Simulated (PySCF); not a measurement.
Input

```
{"job": {"kind": "nmr", "xc": "PBE0", "basis": "pcSseg-1"}, "charge": 0, "multiplicity": 1}
C     -2.479516    -0.085813    -1.283943
P     -1.631593    -0.622072     0.257322
S     -2.269801    -2.298456     0.995755
C     -1.610099     0.817605     1.364839
C     -0.364886     1.282164     1.519756
C      0.654953     0.608974     0.732477
C      2.008694     0.904979     0.691382
C      2.843252     0.143160    -0.112099
C      2.341680    -0.907597    -0.864243
C      0.987593    -1.213677    -0.832548
C      0.154867    -0.448262    -0.043897
H     -3.538834     0.036616    -1.059405
H     -2.060147     0.846593    -1.654965
H     -2.366025    -0.875801    -2.025752
H     -2.482081     1.168807     1.891036
H     -0.099123     2.101071     2.171337
H      2.406942     1.719071     1.279451
H      3.899004     0.367712    -0.146608
H      3.009113    -1.496230    -1.475453
H      0.590861    -2.038165    -1.407479
```

Command:

```sh
OMP_NUM_THREADS=1 python probes_run.py task.json out
```

Geometry: GFN2-xTB.

Computed with PySCF, PBE0/pcSseg-1, SCF density, gas phase, non-relativistic.

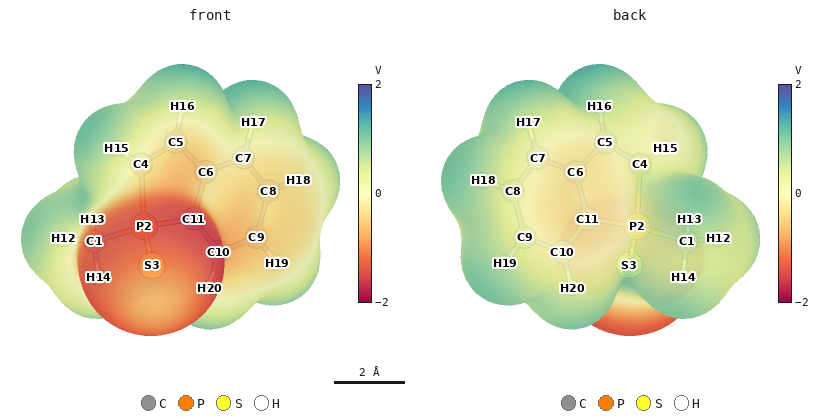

C9H9PS. The molecular electrostatic potential painted on the density surface at 0.002 e/bohr³, seen from the front and from behind; red is negative and blue positive.

Where is the surface potential most negative and most positive?

Answer. The most negative region (about −1.6 V) lies over S3, the most positive (about +1.3 V) over H16 and H17.

How polar is the molecule by this calculation?

Answer. Its dipole moment is 4.86 D.

Cost: the PBE0/pcSseg-1 NMR shielding run behind this (20 atoms in its input) took 79 s of wall time on one thread of Arm Neoverse V1, with a peak memory of 1.1 GiB. The host was shared with other jobs.
